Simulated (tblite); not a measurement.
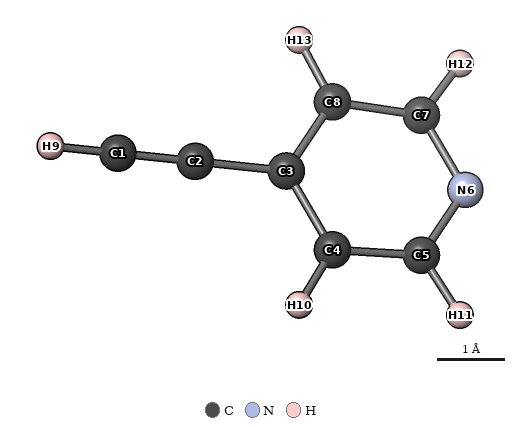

**Figure 1.** The structure as given in the input (ball-and-stick view, seen at a tilt; atoms are numbered from 1 in the order of the input).

**Run report: C$_{7}$H$_{5}$N, molecular dynamics (part 1 of 2)**

- system: C$_{7}$H$_{5}$N
- method: GFN2-xTB Langevin dynamics, gas phase (tblite 0.8.0)

**The input**
```
{"job": {"dt": 1.5, "steps": 8000, "equilibration": 400, "friction": 0.005, "h_mass": 4.0, "temperature": 250, "xc": "GFN2-xTB", "basis": "xTB", "kind": "md"}, "charge": 0, "multiplicity": 1}
C      3.111058    -0.122886    -0.101165
C      1.912172    -0.075558    -0.064473
C      0.498462    -0.019492    -0.021012
C     -0.173735     1.199599    -0.123070
C     -1.556862     1.190145    -0.074061
N     -2.278427     0.090047     0.064742
C     -1.638776    -1.063910     0.161492
C     -0.260282    -1.182031     0.125168
H      4.158928    -0.164454    -0.133875
H      0.376772     2.120936    -0.236748
H     -2.120965     2.110941    -0.149369
H     -2.268080    -1.937490     0.274258
H      0.222183    -2.143902     0.207202
```

The first line tells a small driver script what to run in tblite; the rest is the geometry in Å.

Command:
```bash
OMP_NUM_THREADS=1 python <driver script> task.json out
```

**The program's output**
```
t/fs     T/K   E - E0/eV
     0.0    139.8    -0.0000
   525.0    181.0     0.2444
  1050.0    230.8     0.2783
  1575.0    295.7     0.4767
  2100.0    264.1     0.3337
  2625.0    265.0     0.3781
  3150.0    203.9     0.4145
  3675.0    154.0     0.2565
  4200.0    236.3     0.3800
  4725.0    238.5     0.3321
  5250.0    150.5     0.3406
  5775.0    155.6     0.2090
  6300.0    170.3     0.3199
  6825.0    212.8     0.2608
  7350.0    220.5     0.4644
  7875.0    269.5     0.3664
  8400.0    234.8     0.2958
  8925.0    302.5     0.2555
  9450.0    251.0     0.3611
  9975.0    236.4     0.3266
 10500.0    297.9     0.3016
 11025.0    273.3     0.2681
 11550.0    150.5     0.3701
 12075.0    267.3     0.4515
 12600.0    230.9     0.4451
```

**Trajectory as extended XYZ (Å, eV, eV/Å), 25 frames, from step=0 to step=8400**
```
13
Properties=species:S:1:pos:R:3:forces:R:3 step=0 time_fs=0.0 energy=-554.24105 temperature=139.8
C     3.1111   -0.1229   -0.1012    0.0030   0.0000  -0.0010
C     1.9122   -0.0756   -0.0645   -0.0030   0.0010   0.0000
C     0.4985   -0.0195   -0.0210   -0.0010  -0.0010   0.0000
C    -0.1737    1.1996   -0.1231    0.0000   0.0000   0.0000
C    -1.5569    1.1901   -0.0741    0.0000   0.0010   0.0010
N    -2.2784    0.0900    0.0647    0.0020   0.0010   0.0000
C    -1.6388   -1.0639    0.1615    0.0010   0.0010   0.0000
C    -0.2603   -1.1820    0.1252    0.0010  -0.0010   0.0000
H     4.1589   -0.1645   -0.1339    0.0010   0.0000   0.0010
H     0.3768    2.1209   -0.2367   -0.0010   0.0000  -0.0010
H    -2.1210    2.1109   -0.1494   -0.0010   0.0000   0.0000
H    -2.2681   -1.9375    0.2743    0.0020   0.0020  -0.0010
H     0.2222   -2.1439    0.2072   -0.0010  -0.0030   0.0010
13
Properties=species:S:1:pos:R:3:forces:R:3 step=350 time_fs=525.0 energy=-553.99664 temperature=181.0
C     2.5512    0.3470   -0.3641    0.2990  -0.0590  -0.0030
C     1.3516    0.2105   -0.3503    0.5260  -0.3290   0.0730
C    -0.0389   -0.0607   -0.3508   -0.9380   0.0930   0.0920
C    -0.9504    0.9263   -0.7635   -0.5390   0.3660  -0.3820
C    -2.3244    0.6509   -0.7834   -0.3130  -0.7120   0.1160
N    -2.8573   -0.5504   -0.4744    1.2430   0.2360   0.1240
C    -1.9840   -1.4832   -0.0655    0.1750   0.0740  -0.0600
C    -0.6189   -1.2884    0.0537    0.7980   0.7580  -0.1100
H     3.6254    0.4494   -0.3802   -1.0610   0.0150   0.0180
H    -0.6292    1.9186   -1.1238    0.0010  -0.6800   0.3570
H    -3.0696    1.4169   -1.0833    0.6650  -0.5800   0.2170
H    -2.2506   -2.5140    0.1977   -0.8420   0.6550  -0.2010
H    -0.0030   -2.0775    0.4756   -0.0130   0.1610  -0.2400
13
Properties=species:S:1:pos:R:3:forces:R:3 step=700 time_fs=1050.0 energy=-553.96279 temperature=230.8
C     1.8248    0.6193    1.0308   -1.0390  -0.0010  -1.0580
C     0.8275    0.3835    0.3666    1.1660   0.4240   1.0160
C    -0.4439    0.0949   -0.2181    0.2290   0.1610   0.4530
C    -1.3004    1.1157   -0.6209    1.5780   1.4400  -0.3220
C    -2.5075    0.8138   -1.1979    0.2910  -1.2410   0.0390
N    -2.9395   -0.4455   -1.2527   -0.1330  -0.0640   0.2270
C    -2.1905   -1.4134   -0.7357   -0.4500  -0.6590  -0.7920
C    -0.8989   -1.2146   -0.3014   -0.2700   0.5450   0.6300
H     2.7444    0.9461    1.4706   -0.6460  -0.3780  -0.2450
H    -0.8358    2.1270   -0.5966   -0.8660  -0.5600   0.0080
H    -3.1176    1.5291   -1.6920   -0.4350   0.5050  -0.0550
H    -2.6172   -2.4405   -0.8048    0.2700   0.8870   0.1300
H    -0.2774   -1.9289    0.1656    0.3050  -1.0600  -0.0310
13
Properties=species:S:1:pos:R:3:forces:R:3 step=1050 time_fs=1575.0 energy=-553.76436 temperature=295.7
C     1.5492   -0.7053    1.1794    1.3990   0.0600   0.7570
C     0.6996   -0.9341    0.3679   -0.5880   0.5970   0.0640
C    -0.4278   -1.0192   -0.4797    0.1720   1.1610  -0.4730
C    -1.0189    0.1293   -1.0873    0.3230  -0.2660   0.1340
C    -1.9900   -0.1415   -2.0717    0.6760   1.5380  -0.0130
N    -2.3608   -1.3481   -2.4480    0.1520  -0.6130   0.6700
C    -1.8254   -2.3883   -1.7911   -0.4400   0.1160   0.6940
C    -0.8703   -2.3054   -0.7960   -0.1960   1.9390  -0.7290
H     2.4337   -0.6107    1.7875   -0.8340  -0.1000  -0.4650
H    -0.6912    1.1964   -0.8444   -0.4930  -1.7630  -0.2770
H    -2.4024    0.7654   -2.6147    0.2150  -1.3820   0.4910
H    -2.2391   -3.3749   -1.8383   -0.4620  -0.2600  -1.1090
H    -0.3756   -3.0951   -0.3097    0.0770  -1.0270   0.2560
13
Properties=species:S:1:pos:R:3:forces:R:3 step=1400 time_fs=2100.0 energy=-553.90732 temperature=264.1
C     1.7830   -0.5513    1.2407    1.2050   0.6110   0.8150
C     0.8039   -0.6462    0.5620   -1.3720  -0.4620  -0.8360
C    -0.3029   -0.9901   -0.2898    0.3100  -0.7790  -0.5500
C    -1.4038   -0.1681   -0.5558    1.5310   1.7330   2.2120
C    -2.3762   -0.5208   -1.4302   -0.8150  -0.0920   0.1900
N    -2.4090   -1.7133   -2.0079   -0.4950   0.4910  -0.9880
C    -1.3566   -2.4822   -1.8723    0.1680  -0.3390   1.3120
C    -0.3110   -2.2139   -0.9967   -0.3670   1.4090  -0.0300
H     2.6369   -0.2580    1.8260   -0.7170  -0.3730  -0.4560
H    -1.4611    0.7785    0.0521   -0.0390  -0.8250  -0.8910
H    -3.1890    0.2048   -1.5131   -0.0870  -0.6530  -0.4910
H    -1.3726   -3.4830   -2.2639   -0.2950  -0.0590  -0.5680
H     0.4666   -2.9124   -0.9310    0.9740  -0.6640   0.2820
13
Properties=species:S:1:pos:R:3:forces:R:3 step=1750 time_fs=2625.0 energy=-553.86294 temperature=265.0
C     2.2807    0.4352    2.2217    2.0570   0.6900   1.7380
C     1.3901    0.0367    1.5398   -0.0990   0.2780  -0.0590
C     0.2732   -0.4185    0.8396    0.7860  -0.1860  -0.3230
C    -0.8469    0.3663    0.6953   -0.7910   0.4410   0.7180
C    -1.9885   -0.2449    0.1982   -0.4590   1.5650  -0.4280
N    -1.9524   -1.4193   -0.3765    0.4090  -1.0240   0.4830
C    -0.8166   -2.1418   -0.3139   -0.3860   0.1070  -0.9820
C     0.3742   -1.6878    0.2762   -2.7990   0.1210  -0.7640
H     3.0967    0.7178    2.8983   -1.1020  -0.3310  -1.0580
H    -0.8633    1.3928    1.0699    0.0120  -0.4320  -0.0650
H    -2.9306    0.3742    0.1672    0.8410  -0.9980  -0.1460
H    -0.9499   -3.0748   -0.9102    0.5810   0.6000   0.7390
H     1.2808   -2.2014    0.2540    0.9490  -0.8310   0.1470
13
Properties=species:S:1:pos:R:3:forces:R:3 step=2100 time_fs=3150.0 energy=-553.82656 temperature=203.9
C     2.0791    0.3314    2.5584    1.7940   0.4770   1.4740
C     1.2970    0.3084    1.6661   -2.4910  -0.0920  -1.9450
C     0.2448    0.1155    0.6730    0.7860   0.7020  -0.1410
C    -0.4308    1.1534   -0.0231    0.6010  -0.3530   1.2410
C    -1.3787    0.7722   -0.9391   -0.0810  -0.3470  -1.3460
N    -1.5207   -0.4466   -1.4491    0.7030  -0.6110   0.3900
C    -0.7505   -1.3935   -0.9164   -1.5730  -0.6490   0.1520
C    -0.0056   -1.1732    0.2170    0.2330   0.2860  -0.2610
H     2.8897    0.5258    3.2347   -0.6680  -0.3020  -0.4160
H    -0.2483    2.1950    0.2198   -0.1160  -0.1980  -0.0020
H    -2.0002    1.4274   -1.5180   -0.1390   0.8350   0.3080
H    -0.9161   -2.4527   -1.2190    0.1860   1.0190  -0.2060
H     0.4155   -2.0264    0.6561    0.7640  -0.7670   0.7520
13
Properties=species:S:1:pos:R:3:forces:R:3 step=2450 time_fs=3675.0 energy=-553.98454 temperature=154.0
C     2.6780    0.8566    2.2252   -0.5090   0.0270  -0.3420
C     1.6912    0.6121    1.5623    0.3570   0.3360   0.4860
C     0.5561    0.4631    0.7051   -0.7940   0.3680   0.2540
C    -0.6172    1.2774    0.8009    1.9520  -0.2100  -0.0470
C    -1.5155    1.3094   -0.2238    0.3500  -0.9230  -1.0220
N    -1.4029    0.5487   -1.3215    0.5250  -0.2010   0.4480
C    -0.3965   -0.3275   -1.3605   -0.5930   0.7670   0.6490
C     0.5642   -0.4374   -0.3460    0.0460  -0.7010  -0.8350
H     3.5456    1.1267    2.7962   -0.6870  -0.3570  -0.4280
H    -0.6499    2.0186    1.5537   -0.1750   0.4320   0.7980
H    -2.3182    2.0023   -0.2351   -0.6490   0.3610   0.0860
H    -0.3813   -0.8966   -2.2728    0.2140  -0.3230   0.0200
H     1.3175   -1.2242   -0.4149   -0.0360   0.4260  -0.0670
13
Properties=species:S:1:pos:R:3:forces:R:3 step=2800 time_fs=4200.0 energy=-553.86106 temperature=236.3
C     3.1791   -0.1563    2.2264    0.0030  -0.4830   0.2170
C     2.2792    0.2166    1.5293   -0.9970   0.0400  -0.7020
C     1.1032    0.4692    0.7442   -0.2460   1.2650   1.9490
C     0.0928    1.3471    1.2405    0.9040  -0.7140  -0.6790
C    -1.0164    1.4964    0.4482   -0.9770   1.2490  -0.8920
N    -1.2286    0.8248   -0.6842    0.0530  -0.2170   0.3830
C    -0.3118   -0.0496   -1.0917   -1.7790   0.2950  -0.2900
C     0.8639   -0.2107   -0.4196    1.1330  -0.2120  -0.6690
H     3.8199   -0.6972    2.8563    0.3220   0.3520   0.0310
H     0.2435    1.9416    2.1144    0.0580   0.0390   0.3730
H    -1.7588    2.3380    0.6050    0.7530  -1.1830   0.1310
H    -0.6472   -0.6384   -1.9601    0.5970   0.3570   0.3270
H     1.7079   -0.6849   -0.8705    0.1770  -0.7880  -0.1790
13
Properties=species:S:1:pos:R:3:forces:R:3 step=3150 time_fs=4725.0 energy=-553.90899 temperature=238.5
C     2.6755   -1.1737    3.1803    1.9400  -1.7380   1.8190
C     1.9960   -0.4231    2.5723   -1.2380   0.6720  -1.5410
C     1.1785    0.2428    1.6373   -0.1910   1.3210   0.3410
C     0.7571    1.5422    1.9764    0.3370   0.5280  -0.2380
C     0.1107    2.3021    1.0116    0.4360   0.0970   1.7660
N    -0.2472    1.8482   -0.1455   -0.8920  -0.6300  -1.6310
C     0.0195    0.6031   -0.4661    1.8260  -1.6910   0.7930
C     0.8516   -0.2445    0.3831   -1.3750   1.1240  -0.9630
H     3.3378   -1.7190    3.8192   -0.4690   0.3420  -0.3610
H     1.0673    2.0617    2.8834   -0.1600  -0.5580  -0.0580
H    -0.1468    3.3175    1.2641   -0.0840   0.2620  -0.2230
H    -0.2972    0.2342   -1.4567    0.1610   0.3150   0.6760
H     1.2379   -1.2157    0.1241   -0.2900  -0.0430  -0.3800
13
Properties=species:S:1:pos:R:3:forces:R:3 step=3500 time_fs=5250.0 energy=-553.90046 temperature=150.5
C     2.2759   -0.8684    2.0290    1.8460  -1.8500   1.2140
C     1.3926   -0.1666    1.6741   -1.8100   1.5920  -1.0640
C     0.4297    0.7226    1.1089   -0.3810  -0.5090  -0.7660
C    -0.1714    1.7166    1.8772   -0.3590   0.4780  -1.5280
C    -1.0629    2.5788    1.2037   -0.3300   0.4770   0.9200
N    -1.4103    2.5115   -0.0939    0.0390   1.1200   2.7630
C    -0.8443    1.5437   -0.7265   -0.0740  -1.0350  -1.4510
C    -0.0103    0.5940   -0.2474    2.2440  -0.8930   2.0580
H     2.9482   -1.5570    2.4983   -0.3400   0.5130  -0.4250
H     0.1462    1.8506    2.8870   -0.1850   0.2010   0.3900
H    -1.5361    3.3760    1.8259    0.2990  -0.5510  -0.7700
H    -1.1008    1.4211   -1.7375   -0.5170   0.1910  -1.4320
H     0.4783   -0.1673   -0.8585   -0.4330   0.2680   0.0900
13
Properties=species:S:1:pos:R:3:forces:R:3 step=3850 time_fs=5775.0 energy=-554.03203 temperature=155.6
C     1.7134   -0.1474    1.8876    0.3540  -0.5180   0.7250
C     0.8892    0.4730    1.2833    0.3400  -0.1290   0.1270
C     0.0302    1.2574    0.5255   -0.7010   1.0370  -0.1410
C    -0.9274    2.0732    1.1673    0.1880  -1.1390   0.5840
C    -1.8024    2.7696    0.3664    0.5130   0.1630  -0.3610
N    -1.7495    2.7643   -0.9581    0.0540  -0.0810  -0.5250
C    -0.8116    2.0507   -1.5872   -0.0680   1.0080   1.0780
C     0.1426    1.3527   -0.8506   -0.2910  -0.4860  -1.4850
H     2.2960   -0.7130    2.5594    0.0530   0.0530  -0.2370
H    -1.0139    1.9814    2.2680   -0.0050   0.3890  -0.8450
H    -2.5003    3.4619    0.7848   -0.5130   0.1220   0.1910
H    -0.7437    2.2123   -2.6659   -0.1390  -0.3640   0.4170
H     0.8572    0.7965   -1.4482    0.2170  -0.0550   0.4730
13
Properties=species:S:1:pos:R:3:forces:R:3 step=4200 time_fs=6300.0 energy=-553.92118 temperature=170.3
C     1.7778   -0.2704    0.3704    0.6000  -0.6840   0.4670
C     0.9813    0.3380   -0.2728   -1.2820   0.5470  -0.8960
C    -0.0490    0.9488   -1.0388   -0.6670   1.0100  -0.6490
C    -1.3853    1.0215   -0.6105    1.1820  -0.4570  -0.2400
C    -2.3444    1.5299   -1.4576   -1.4020  -0.6400   0.8680
N    -2.1098    2.0663   -2.6036    1.5250   1.2330  -1.4290
C    -0.8032    2.2247   -2.9788   -1.4650  -2.0730   2.4250
C     0.2179    1.5970   -2.2833   -0.7960  -0.0220   1.0350
H     2.4409   -0.8935    0.8872    0.1990   0.1190   0.1330
H    -1.6930    0.6110    0.3093   -0.0990  -0.3840   0.9370
H    -3.4172    1.4395   -1.1684    0.7940   0.1650  -0.2270
H    -0.7027    2.7686   -3.8396    0.5490   1.0400  -1.8530
H     1.2286    1.6300   -2.5772    0.8630   0.1440  -0.5710
```

The tblite run behind this (13 atoms in its input) needed 64 s of wall time on one thread of Arm Neoverse N1, with a peak memory of 0.42 GiB. The host was shared, so the time is rough.
